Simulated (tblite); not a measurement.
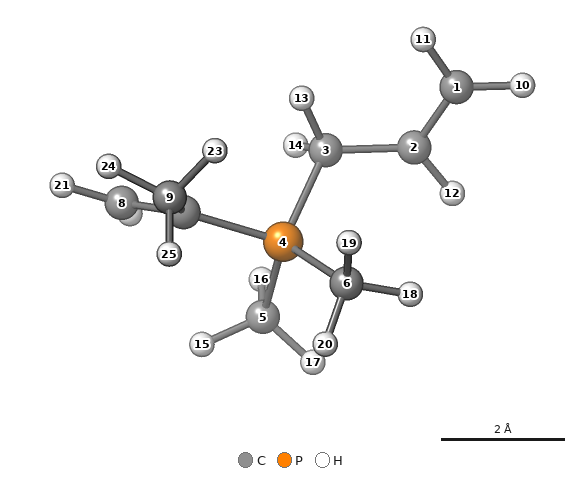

Starting structure of C₈H₁₆P (charge +1). The picture is a ball-and-stick view, seen from a free direction.

The calculation used tblite 0.8.0, GFN2-xTB geometry optimisation, gas phase.

```xyz
25

C     3.4349    0.2413    0.5210
C     2.4904   -0.2366   -0.3235
C     1.2511    0.4806   -0.5532
P    -0.2496   -0.4391   -0.1152
C    -0.8702   -1.3044   -1.5937
C    -0.0129   -1.5672    1.2648
C    -1.4913    0.8190    0.2309
C    -2.0726    1.4812   -0.7706
C    -1.8741    1.1330    1.6588
H     4.3516   -0.2962    0.7055
H     3.2613    1.1860    1.0326
H     2.7354   -1.1992   -0.7856
H     1.2195    1.4050    0.0981
H     1.0979    0.8118   -1.6038
H    -1.9649   -1.1718   -1.6673
H    -0.3779   -0.7653   -2.4456
H    -0.5454   -2.3645   -1.6283
H     0.8506   -2.2596    1.0476
H     0.1675   -1.0255    2.2230
H    -0.8798   -2.2343    1.4127
H    -2.8201    2.2309   -0.5415
H    -1.8184    1.2673   -1.8165
H    -0.9516    1.3991    2.2522
H    -2.4686    2.0864    1.6330
H    -2.4737    0.3462    2.1098
```

What does the optimiser find from here?

Answer. The largest move after the best rigid fit is that of H11, 1.45 Å. Largest moves by element: H 1.45 Å, C 0.76 Å, P 0.21 Å. Among the contacts that change: C2–C3 1.450 → 1.501 Å, C3–H13 1.131 → 1.093 Å, C1–C2 1.354 → 1.321 Å, C5–H16 1.122 → 1.089 Å. Among the angles between lasting bonds that change: C3–C2–H12 124.0° → 115.9°, C5–P4–C7 104.6° → 111.7°, P4–C5–H16 103.8° → 110.4°. Among other motions, groups turn about C3–P4 by about 30°, P4–C5 by about 30°, P4–C7 by about 25°. The energy falls by 54.6 kJ/mol in 156 geometry steps.

Final geometry:

```xyz
25

C     3.3032   -0.4984    0.4170
C     2.4436   -0.1041   -0.5046
C     1.2679    0.7836   -0.2174
P    -0.2531   -0.2274   -0.0857
C    -0.4254   -1.2298   -1.5810
C    -0.0642   -1.3435    1.3255
C    -1.6869    0.8547    0.1636
C    -2.5352    1.0819   -0.8310
C    -1.7930    1.4508    1.5311
H     4.1447   -1.1210    0.1706
H     3.2188   -0.1973    1.4485
H     2.5689   -0.4016   -1.5360
H     1.4019    1.3161    0.7278
H     1.1174    1.5140   -1.0173
H    -1.3699   -1.7722   -1.5519
H    -0.3931   -0.5982   -2.4679
H     0.3980   -1.9429   -1.6183
H     0.8270   -1.9531    1.1748
H     0.0465   -0.7702    2.2448
H    -0.9378   -1.9893    1.4041
H    -3.3791    1.7383   -0.6978
H    -2.4371    0.6289   -1.8028
H    -0.8329    1.8428    1.8656
H    -2.5171    2.2611    1.5340
H    -2.1240    0.7009    2.2498
```

The end point in the same view:

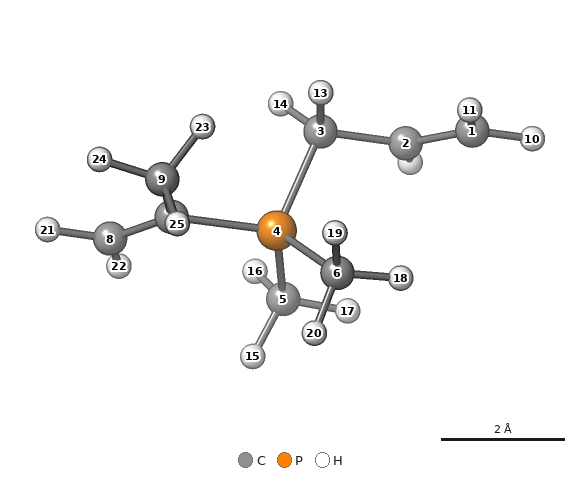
